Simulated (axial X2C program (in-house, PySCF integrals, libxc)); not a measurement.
Relativistic diatomic calculation for AgCl

System: AgCl. The reference is closed-shell AgCl; the roots are vertical excitation energies. The distance is the PBE0 minimum at charge 0.
Method: EOM-EE-CCSD, two-component X2C with atomic mean-field Coulomb and Gaunt terms, Ag dyall-acv3z, Cl dyall-av3z (cores contracted) (axial X2C program (in-house, PySCF integrals, libxc)).

**Summary**

```
                                                                                                          quantity                                                                 value
                                                                                                           outcome                                                             converged
                                                                                   HF energy of the reference AgCl                                                   −5771.57469 hartree
                                                                                  MP2 energy of the reference AgCl                                                   −5772.18859 hartree
CCSD energy of the reference AgCl (with the MP2 share of the virtual spinors left out of the coupled-cluster step)                                                   −5772.17752 hartree
                                                                              CCSD(T) energy of the reference AgCl                                                   −5772.18686 hartree
                                          T1 diagnostic (spinor form; for a closed shell √2 times the usual value)                                                                 0.025
                                                                                                          hardware  1 thread of Arm Neoverse V1, 24 GiB of memory available, shared host
                                                                                                         wall time                                                                  64 s
                                                                                                       peak memory                                                                 1 GiB
```

**Input**
```
{"zs": [47, 17], "q": 0, "bas": ["dyall-acv3z", "dyall-av3z"], "r0": 2.27, "eom": "ee", "thr": -2.0, "nmax": 88}
```

The line is the task of a batch: nuclear charges, charge, bases, a first guess of the distance and further settings. This report covers the levels named above. The log is that of the reference distance 2.299 Å.

Launched within a batch (the task file carries these settings):
```bash
python <driver script> task.json out
```

**Output**
```
two-component X2C + atomic mean field  HF
basis functions 221  fitting functions 1008  grid points 5081
iter        total energy     max residual
   1      -5769.334105184     9.46e+00
   2      -5771.567140232     3.75e-02
   3      -5771.572671681     8.72e-03
   4      -5771.574446758     1.93e-03
   5      -5771.574622651     6.40e-04
   6      -5771.574664215     4.41e-04
   7      -5771.574686373     1.93e-04
   8      -5771.574688932     7.27e-05
   9      -5771.574689323     1.85e-05
  10      -5771.574689358     4.86e-06
  11      -5771.574689363     1.37e-06
  12      -5771.574689363     6.24e-07
converged
one-electron -8328.58006256  Coulomb 2551.87983924  exact exchange -175.88384554  xc functional 0.00000000  nuclear repulsion 183.91152306  atomic mean-field constant -2.90214357
correlated 18  virtual 294  natural virtual 84  E(MP2) -0.613899836  MP2 remainder -0.125698614
iter   CCSD correlation   residual
   1     -0.467105027   1.16e-01
   2     -0.475112716   4.25e-02
   3     -0.476945800   2.02e-02
   4     -0.477012809   9.90e-03
   5     -0.477090814   4.82e-03
   6     -0.477126235   1.86e-03
   7     -0.477126090   7.83e-04
   8     -0.477125797   3.08e-04
   9     -0.477129615   1.22e-04
  10     -0.477127966   5.05e-05
  11     -0.477128032   2.10e-05
  12     -0.477127877   9.89e-06
  13     -0.477127812   5.04e-06
  14     -0.477127795   2.82e-06
(T) -0.009344560442216132  T1 0.0255  D1 0.0708  max T2 0.050
EOM-EE-CCSD roots
2*Omega      energy/Eh   energy/eV  one-particle weight
    0       0.13231619      3.6005      0.953
    0       0.13996374      3.8086      0.936
    0       0.14047036      3.8224      0.936
    0       0.15560148      4.2341      0.942
    0       0.22390047      6.0926      0.950
    2       0.13243347      3.6037      0.953
    2       0.13781657      3.7502      0.936
    2       0.14628912      3.9807      0.930
    2       0.21443411      5.8350      0.955
    4       0.13610823      3.7037      0.937
    4       0.20756846      5.6482      0.958
    4       0.21610817      5.8806      0.952
    6       0.20409652      5.5537      0.959
```

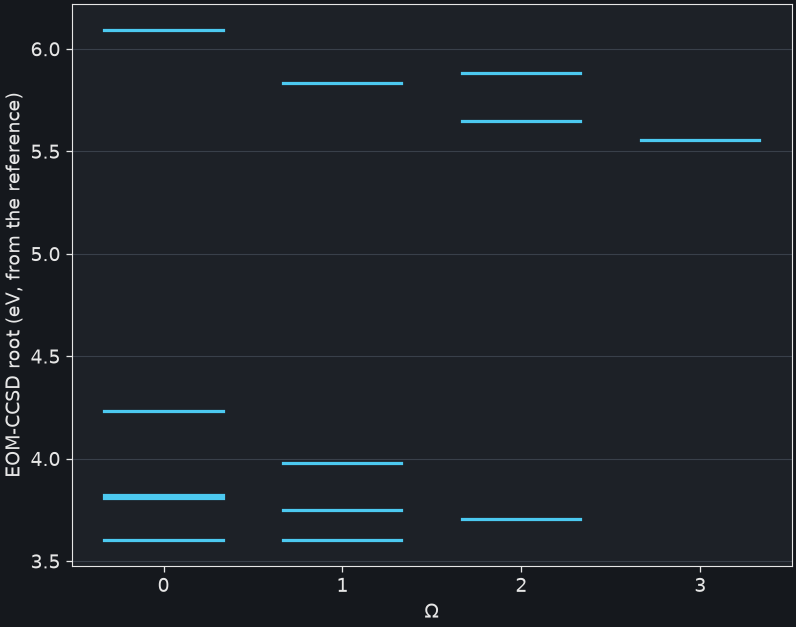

Fig. 1: EOM-CCSD roots by Ω at 2.30 Å. The lowest has Ω = 0 and lies at 3.601 eV, with one-particle weight 0.95.
